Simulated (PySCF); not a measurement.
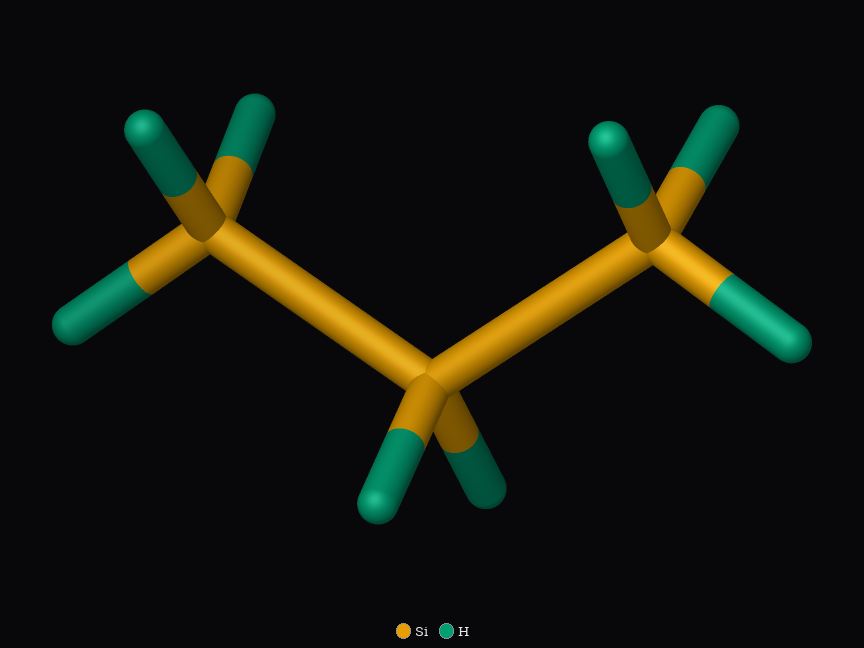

The computed structure is the end point of a GFN2-xTB optimisation. No frequency run is at hand to confirm it as a minimum. Properties computed with PBE0/def2-SVPD, gas phase (PySCF 2.14.0). Excitations: vertical, linear response.

Computed properties:

The species is Si₃H₈ (`[SiH3][SiH2][SiH3]`).
- dipole moment: 0.12 D
- HOMO energy (Kohn–Sham orbital): −8.38 eV
- LUMO energy (Kohn–Sham orbital): −0.43 eV
- HOMO–LUMO gap: 7.95 eV
- mean static polarisability: 91.0 bohr³
- lowest vertical singlet excitation: 6.99 eV
- its oscillator strength: 0.261

The geometry is semi-empirical. Around Si such bond lengths and angles can be off by a tenth of an ångström or more and by several degrees, and values that hang on the shape move with them.

A run of the TDDFT PBE0/def2-SVPD calculation behind this (11 atoms in its input) took 19 s of wall time on one thread of Intel Xeon at 2.5 GHz, with a peak memory of 0.58 GiB. The host was shared with other jobs, which can slow a run.
